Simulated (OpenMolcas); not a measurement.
## Single-point calculation of CCl$_{5}$CoNO (charge −3) (part 1 of 2)

- system: CCl$_{5}$CoNO, charge −3, multiplicity 3
- method: NEVPT2/ANO-R1, sfX2C (OpenMolcas 26.06)

The geometry is that of the parent species in another charge or spin state. The geometry comes from this level: GFN2-xTB.

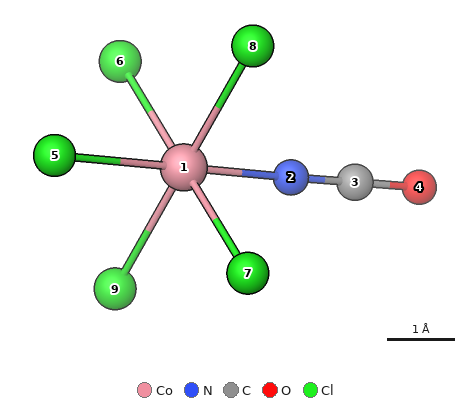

The structure as given in the input (ball-and-stick view, seen at a tilt; atoms are numbered from 1 in the order of the input). Sticks mark near contacts. Bond lengths as drawn: Cl–Co 2.37 to 2.41 Å, Co–N 1.97 Å, C–N 1.17 Å and C–O 1.18 Å.

The input
```
>>> EXPORT MOLCAS_PRINT=2
&GATEWAY
Coord
9
angstrom
Co      -0.005820       0.005450      -0.785330
N        0.000020      -0.020150       1.180650
C        0.013770      -0.021650       2.353790
O        0.026410      -0.025650       3.532590
Cl      -0.012990       0.034740      -3.155240
Cl       2.406100       0.013480      -0.788580
Cl      -2.416920       0.001590      -0.774120
Cl      -0.010360       2.417180      -0.752100
Cl      -0.000210      -2.404980      -0.811670
Basis = ANO-R1
Group = NoSym
RICD
&SEWARD
&RASSCF
FileOrb = $CurrDir/step2.RasOrb
Spin = 3
Nactel = 6 0 0
Inactive = 65
Ras2 = 5
OrbListing = Nothing
OrbAppear = Compact
&CASPT2
SC-NEVPT2
```

Hardware: 1 thread of AMD EPYC (Zen 3), 24 GiB of memory available, shared host.

Launched with:
```bash
export MOLCAS_MEM=1860
pymolcas step8.input > step8.log
```

The program's output
```
--- Start Module: gateway ---

                                              &GATEWAY

                       available to each process: 1.9 GB of memory, 1 thread

++    Symmetry information:
      ---------------------

                    Character Table for C1

                             E
                    a        1  x, y, xy, Rz, z, xz, Ry, yz, Rx, I
--

++    Basis set information:
      ----------------------

      Basis set label: CO.ANO-R...5S3P2D1F.

      Electronic valence basis set:
      ------------------
      Associated Effective Charge  27.000000 au
      Associated Actual Charge     27.000000 au
      Nuclear Model: Finite nucleus - Gaussian distribution
        Gaussian exponent, Xi/bohr**(-2):  2.87167E+08

      Shell  nPrim  nBasis  Cartesian Spherical Contaminant
         s      20       5        X
         p      12       3        X
         d       9       2                 X
         f       5       1                 X

      Basis set label: N.ANO-R...3S2P1D.

      Electronic valence basis set:
      ------------------
      Associated Effective Charge   7.000000 au
      Associated Actual Charge      7.000000 au
      Nuclear Model: Finite nucleus - Gaussian distribution
        Gaussian exponent, Xi/bohr**(-2):  6.28656E+08

      Shell  nPrim  nBasis  Cartesian Spherical Contaminant
         s      13       3        X
         p       8       2        X
         d       4       1                 X

      Basis set label: C.ANO-R...3S2P1D.

      Electronic valence basis set:
      ------------------
      Associated Effective Charge   6.000000 au
      Associated Actual Charge      6.000000 au
      Nuclear Model: Finite nucleus - Gaussian distribution
        Gaussian exponent, Xi/bohr**(-2):  6.80775E+08

      Shell  nPrim  nBasis  Cartesian Spherical Contaminant
         s      12       3        X
         p       7       2        X
         d       3       1                 X

      Basis set label: O.ANO-R...3S2P1D.

      Electronic valence basis set:
      ------------------
      Associated Effective Charge   8.000000 au
      Associated Actual Charge      8.000000 au
      Nuclear Model: Finite nucleus - Gaussian distribution
        Gaussian exponent, Xi/bohr**(-2):  5.86314E+08

      Shell  nPrim  nBasis  Cartesian Spherical Contaminant
         s      13       3        X
         p       8       2        X
         d       4       1                 X

      Basis set label: CL.ANO-R...4S3P1D.

      Electronic valence basis set:
      ------------------
      Associated Effective Charge  17.000000 au
      Associated Actual Charge     17.000000 au
      Nuclear Model: Finite nucleus - Gaussian distribution
        Gaussian exponent, Xi/bohr**(-2):  3.84638E+08

      Shell  nPrim  nBasis  Cartesian Spherical Contaminant
         s      17       4        X
         p      11       3        X
         d       7       1                 X
--

++    Molecular structure info:
      -------------------------

                    ************************************************
                    **** Cartesian Coordinates / bohr, angstrom ****
                    ************************************************

     Center  Label                x              y              z                     x              y              z
        1      CO1             -0.010998       0.010299      -1.484059             -0.005820       0.005450      -0.785330
        2      N2               0.000038      -0.038078       2.231105              0.000020      -0.020150       1.180650
        3      C3               0.026022      -0.040913       4.448018              0.013770      -0.021650       2.353790
        4      O4               0.049908      -0.048471       6.675628              0.026410      -0.025650       3.532590
        5      CL5             -0.024548       0.065649      -5.962539             -0.012990       0.034740      -3.155240
        6      CL6              4.546870       0.025474      -1.490200              2.406100       0.013480      -0.788580
        7      CL7             -4.567317       0.003005      -1.462875             -2.416920       0.001590      -0.774120
        8      CL8             -0.019578       4.567808      -1.421263             -0.010360       2.417180      -0.752100
        9      CL9             -0.000397      -4.544754      -1.533834             -0.000210      -2.404980      -0.811670

                    ***************************************
                    *    InterNuclear Distances / bohr    *
                    ***************************************

               1 CO1           2 N2            3 C3            4 O4            5 CL5           6 CL6
    1 CO1      0.000000
    2 N2       3.715495        0.000000
    3 C3       5.932414        2.217067        0.000000
    4 O4       8.160125        4.444814        2.227750        0.000000
    5 CL5      4.478843        8.194338       10.411226       12.638902        0.000000
    6 CL6      4.557898        5.875869        7.463573        9.322493        6.395412        0.000000
    7 CL7      4.556374        5.874343        7.485943        9.357170        6.394346        9.114256
    8 CL8      4.557950        5.878296        7.462630        9.320649        6.394736        6.441273
    9 CL9      4.555337        5.872384        7.487846        9.360253        6.392951        6.447210

               7 CL7           8 CL8           9 CL9
    7 CL7      0.000000
    8 CL8      6.443686        0.000000
    9 CL9      6.445456        9.113277        0.000000

                    *******************************************
                    *    InterNuclear Distances / angstrom    *
                    *******************************************

               1 CO1           2 N2            3 C3            4 O4            5 CL5           6 CL6
    1 CO1      0.000000
    2 N2       1.966155        0.000000
    3 C3       3.139298        1.173222        0.000000
    4 O4       4.318152        2.352094        1.178875        0.000000
    5 CL5      2.370102        4.336257        5.509384        6.688219        0.000000
    6 CL6      2.411936        3.109376        3.949553        4.933251        3.384306        0.000000
    7 CL7      2.411129        3.108568        3.961391        4.951601        3.383742        4.823056
    8 CL8      2.411963        3.110660        3.949054        4.932275        3.383949        3.408575
    9 CL9      2.410580        3.107532        3.962398        4.953233        3.383004        3.411717

               7 CL7           8 CL8           9 CL9
    7 CL7      0.000000
    8 CL8      3.409852        0.000000
    9 CL9      3.410788        4.822539        0.000000

                    **************************************
                    *    Valence Bond Angles / degree    *
                    **************************************
                          Atom centers                 Phi
                      2 N2       3 C3       4 O4       179.87
--

            Nuclear Potential Energy           1315.63213575 au

--- Stop Module: gateway /rc=_RC_ALL_IS_WELL_ ---
--- Module gateway spent 2 seconds ---

--- Start Module: seward ---

                                              &SEWARD

                       available to each process: 1.9 GB of memory, 1 thread

               SEWARD will generate:
                  Multipole Moment integrals up to order  2
                  Kinetic Energy integrals
                  Nuclear Attraction integrals (finite nuclei - Gaussian type)
                  One-Electron Hamiltonian integrals
                  Velocity integrals
                  Relativistic X2C integrals
                  Orbital angular momentum around ( -0.0066   0.0105  -1.1283 )
                  Velocity quadrupole around ( -0.0066   0.0105  -1.1283 )
                  Atomic mean-field integrals
                  RI decomposed two-electron repulsion integrals stored Cholesky style
                   - acCD auxiliary basis
                   - CD Threshold:   1.00E-04

                   Integrals are discarded if absolute value <: 1.00E-14
                   Integral cutoff threshold is set to       <: 1.00E-16

            Nuclear Potential Energy           1315.63213575 au

      Basis set specifications :
      Symmetry species         a
      Basis functions          163

--- Stop Module: seward /rc=_RC_ALL_IS_WELL_ ---
--- Module seward spent 13 seconds ---

--- Start Module: rasscf ---

                                              &RASSCF

                       available to each process: 1.9 GB of memory, 1 thread

      Header of the ONEINT file:
      --------------------------

      OrdInt status: non-squared

      Cartesian coordinates in angstrom:
      -----------------------------------------------------
      No.  Label        X            Y            Z
      -----------------------------------------------------
       1   CO1       -0.00582000   0.00545000  -0.78533000
       2   N2         0.00002000  -0.02015000   1.18065000
       3   C3         0.01377000  -0.02165000   2.35379000
       4   O4         0.02641000  -0.02565000   3.53259000
       5   CL5       -0.01299000   0.03474000  -3.15524000
       6   CL6        2.40610000   0.01348000  -0.78858000
       7   CL7       -2.41692000   0.00159000  -0.77412000
       8   CL8       -0.01036000   2.41718000  -0.75210000
       9   CL9       -0.00021000  -2.40498000  -0.81167000
      -----------------------------------------------------
      Nuclear repulsion energy = 1315.63213575

++    Wave function specifications:
      -----------------------------

      Number of closed shell electrons         130
      Number of electrons in active shells       6
      Max number of holes in RAS1 space          0
      Max nr of electrons in RAS3 space          0
      Number of inactive orbitals               65
      Number of active orbitals                  5
      Number of secondary orbitals              93
      Spin quantum number                      1.0
      State symmetry                             1
--

++    Orbital specifications:
      -----------------------

      Symmetry species                           1
                                                 a
      Frozen orbitals                            0
      Inactive orbitals                         65
      Active orbitals                            5
      RAS1 orbitals                              0
      RAS2 orbitals                              5
      RAS3 orbitals                              0
      Secondary orbitals                        93
      Deleted orbitals                           0
      Number of basis functions                163
--

++    CI expansion specifications:
      ----------------------------

      Number of CSFs                            45
      Number of determinants                    50
      Number of root(s) required                 1
      Root chosen for geometry opt.              1
      CI root used                               1

      highest root included in the CI            1
      max. size of the explicit Hamiltonian     45
--

++    Optimization specifications:
      ----------------------------

      RASSCF algorithm: LK RI/DF
      Maximum number of macro iterations       200
      Maximum number of SX iterations          100
      Threshold for RASSCF energy            1.000E-08
      Threshold for max MO rotation          1.000E-01
      Threshold for max BLB element          1.000E-04
      Level shift parameter                  5.000E-01
      Make Quasi-Newton update
--

      The MO-coefficients are taken from the file:
      step2.RasOrb
      Title: RASSCF average (pseudo-natural) orbitals

      Total molecular charge   -3.00

      ************************************************************************************************************************
      *                                            Wave function control section                                             *
      ************************************************************************************************************************

                                         RASSCF iterations: Energy and convergence statistics
                                         ----------------------------------------------------

          iter iter root      energy       change     param      element    value   shift minimum  type update hh:mm:ss
 Nr of preliminary CI iterations:   1
      Total energies have been shifted. Add                -3000.00 au
        1   1   16    1  -863.77848163    0.00E+00  -9.25E-03   37 163 1  1.51E-01*  0.55   0.00    SX    NO    0:00:02
        2   1   16    1  -863.78704054   -8.56E-03*  1.17E-02   37 163 1  3.11E-02*  0.58   0.00    SX    NO    0:00:01
        3   1   16    1  -863.78865406   -1.61E-03*  4.60E-03   68 141 1  1.42E-02*  0.55   0.00    SX    NO    0:00:01
        4   1   15    1  -863.78931132   -6.57E-04*  6.10E-03   51  66 1 -1.09E-02*  0.56   0.00    SX    NO    0:00:01
        5   1   15    1  -863.78962053   -3.09E-04*  8.29E-03   68 141 1  5.53E-03*  0.55   1.36    QN   YES    0:00:01
        6   1   13    1  -863.78989638   -2.76E-04*  4.74E-03   67 142 1 -3.25E-03*  0.55   1.58    LS   YES    0:00:01
        7   1   13    1  -863.78994112   -4.47E-05*  2.12E-03   37 163 1 -2.39E-03*  0.55   1.04    QN   YES    0:00:01
        8   1   12    1  -863.78996482   -2.37E-05*  2.61E-03   50  70 1  1.02E-03*  0.55   1.60    QN   YES    0:00:01
        9   1   12    1  -863.78997609   -1.13E-05* -1.81E-03   68 141 1 -7.70E-04*  0.55   1.50    QN   YES    0:00:01
       10   1   11    1  -863.78998019   -4.10E-06* -6.45E-04   37 163 1  5.30E-04*  0.55   1.38    QN   YES    0:00:01
       11   1   10    1  -863.78998131   -1.11E-06* -5.84E-04   37 163 1  1.22E-04*  0.55   1.41    QN   YES    0:00:01
       12   1   10    1  -863.78998183   -5.26E-07* -1.78E-03   67 142 1 -1.23E-04*  0.55   1.99    QN   YES    0:00:01
       13   1   11    1  -863.78998291   -1.08E-06* -1.41E-02   37 163 1 -3.86E-04*  0.55   2.39    QN   YES    0:00:01
       14   1   13    1  -863.78999216   -9.25E-06* -1.41E-01*  37 163 1 -1.98E-03*  0.55   1.43    QN   YES    0:00:01
       15   1   19    1  -863.78811263    1.88E-03* -6.72E-02   37 163 1 -1.73E-02*  0.51   0.03    LS   YES    0:00:01
       16   1   17    1  -863.78963843   -1.53E-03* -3.65E-02   69 138 1  7.86E-03*  0.53   1.65    LS   YES    0:00:01
       17   1   15    1  -863.78995204   -3.14E-04* -1.21E-02   69 138 1  4.97E-03*  0.54   1.48    QN   YES    0:00:01
       18   1   15    1  -863.79000596   -5.39E-05*  7.61E-03   37 163 1 -4.52E-03*  0.54   1.72    SX   YES    0:00:01
       19   1   15    1  -863.79015385   -1.48E-04*  4.38E-02   51  66 1 -2.39E-03*  0.55   1.80    QN   YES    0:00:01
       20   1   14    1  -863.79048599   -3.32E-04*  2.05E-01*  68 141 1 -6.20E-03*  0.55   2.31    QN   YES    0:00:01
       21   1   15    1  -863.79091776   -4.32E-04*  1.72E-02   34  66 1 -2.18E-02*  0.51   0.69    QN   YES    0:00:01
       22   1   14    1  -863.79174618   -8.28E-04*  1.27E-01*  37 163 1  1.96E-02*  0.51   2.50    QN   YES    0:00:01
       23   1   17    1  -863.79456268   -2.82E-03*  1.83E-01*  37 163 1  1.45E-02*  0.48   1.59    QN   YES    0:00:01
       24   1   20    1  -863.79525660   -6.94E-04*  5.01E-02   34  66 1  4.23E-02*  0.45   0.66    QN   YES    0:00:01
       25   1   19    1  -863.79684035   -1.58E-03*  4.55E-02   34  66 1  3.91E-02*  0.45   1.25    QN   YES    0:00:01
       26   1   18    1  -863.79863199   -1.79E-03*  1.55E-01*  34  66 1  1.86E-02*  0.45   2.44    QN   YES    0:00:01
       27   1   25    1  -863.80227972   -3.65E-03*  1.49E-01*  69 138 1  8.77E-03*  0.42   1.42    QN   YES    0:00:01
       28   1   22    1  -863.80458121   -2.30E-03* -1.02E-01*  34  66 1 -2.53E-02*  0.41   1.26    QN   YES    0:00:01
       29   1   17    1  -863.80620590   -1.62E-03*  1.69E-01*  34  66 1 -2.90E-02*  0.40   1.81    QN   YES    0:00:01
       30   1   29    1  -863.80895256   -2.75E-03*  1.34E-01*  34  66 1 -2.96E-02*  0.39   1.44    QN   YES    0:00:01
       31   1   19    1  -863.81103031   -2.08E-03* -9.49E-02   34  66 1 -2.01E-02*  0.39   1.51    QN   YES    0:00:01
       32   1   16    1  -863.81267260   -1.64E-03*  1.06E-01*  34  67 1 -1.24E-02*  0.38   1.13    QN   YES    0:00:01
       33   1   16    1  -863.81379020   -1.12E-03*  3.58E-02   34  70 1 -1.73E-02*  0.38   0.89    QN   YES    0:00:01
       34   1   16    1  -863.81461349   -8.23E-04*  5.26E-02   35 139 1  9.86E-03*  0.37   1.78    QN   YES    0:00:01
       35   1   17    1  -863.81539623   -7.83E-04*  1.70E-02    7  66 1 -5.65E-03*  0.37   0.84    QN   YES    0:00:01
       36   1   16    1  -863.81559447   -1.98E-04*  2.31E-02   51 142 1 -5.96E-03*  0.37   2.50    LS   YES    0:00:01
       37   1   15    1  -863.81544299    1.51E-04*  1.25E-02   50 141 1 -7.07E-03*  0.37   0.19    LS   YES    0:00:01
       38   1   15    1  -863.81558460   -1.42E-04*  1.69E-02   34  66 1 -4.27E-03*  0.37   1.46    QN   YES    0:00:01
       39   1   14    1  -863.81576451   -1.80E-04*  2.95E-02   51 142 1 -3.04E-03*  0.37   1.54    QN   YES    0:00:01
       40   1   15    1  -863.81607889   -3.14E-04*  1.23E-02   51  69 1 -2.11E-03*  0.37   1.07    QN   YES    0:00:01
       41   1   16    1  -863.81623401   -1.55E-04*  3.07E-02   50 141 1 -2.37E-03*  0.37   1.16    QN   YES    0:00:01
       42   1   17    1  -863.81652448   -2.90E-04*  2.01E-02   34  66 1  4.51E-03*  0.36   0.92    QN   YES    0:00:01
       43   1   16    1  -863.81673097   -2.06E-04*  7.78E-02   50 141 1 -3.61E-03*  0.37   2.50    QN   YES    0:00:01
       44   1   17    1  -863.81718421   -4.53E-04*  9.91E-03   34  66 1 -7.59E-03*  0.37   0.87    QN   YES    0:00:01
       45   1   18    1  -863.81752129   -3.37E-04*  6.61E-02   34  66 1 -7.39E-03*  0.36   2.50    QN   YES    0:00:01
       46   1   20    1  -863.81834154   -8.20E-04*  2.29E-02   34  66 1 -5.06E-03*  0.36   1.15    QN   YES    0:00:01
       47   1   18    1  -863.81861785   -2.76E-04* -2.29E-02   51 142 1 -3.74E-03*  0.35   1.82    QN   YES    0:00:01
       48   1   19    1  -863.81889101   -2.73E-04*  2.33E-02   50 141 1 -3.14E-03*  0.35   1.37    QN   YES    0:00:01
```

The OpenMolcas run behind this (9 atoms in its input) took 2.9 min of wall time on one thread of AMD EPYC 7B13 (Zen 3). The machine was shared with other jobs, which can slow a run.
